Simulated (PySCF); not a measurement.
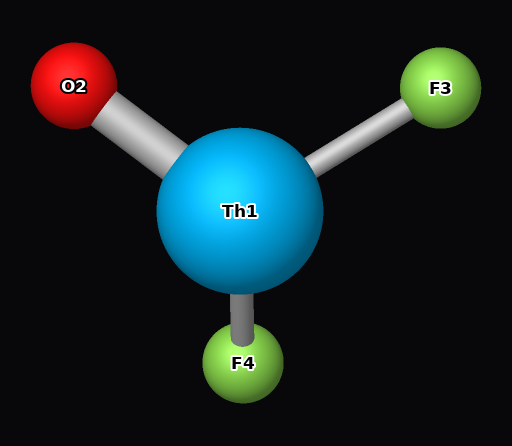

The thickness of each stick grows with its Mayer bond order. The species is neutral and a spin singlet. Computed geometry: B3LYP/RSC97/def2-SVP with core potentials optimisation. Level of theory: B3LYP/RSC97/def2-SVP, core potentials on Th (PySCF 2.14.0).

List the Mayer bond orders of Th1–O2, Th1–F3 (one bond of each equivalent set).

| bond | Mayer order | length (Å) |
| --- | --- | --- |
| Th1–O2 | 2.27 | 1.886 |
| Th1–F3 | 1.09 | 2.139 |

The search tried a few shapes and spins; others may lie lower.

The PySCF run behind this (4 atoms in its input) took 85 s of wall time on 4 threads of Arm Neoverse V2. The host was shared with other jobs.
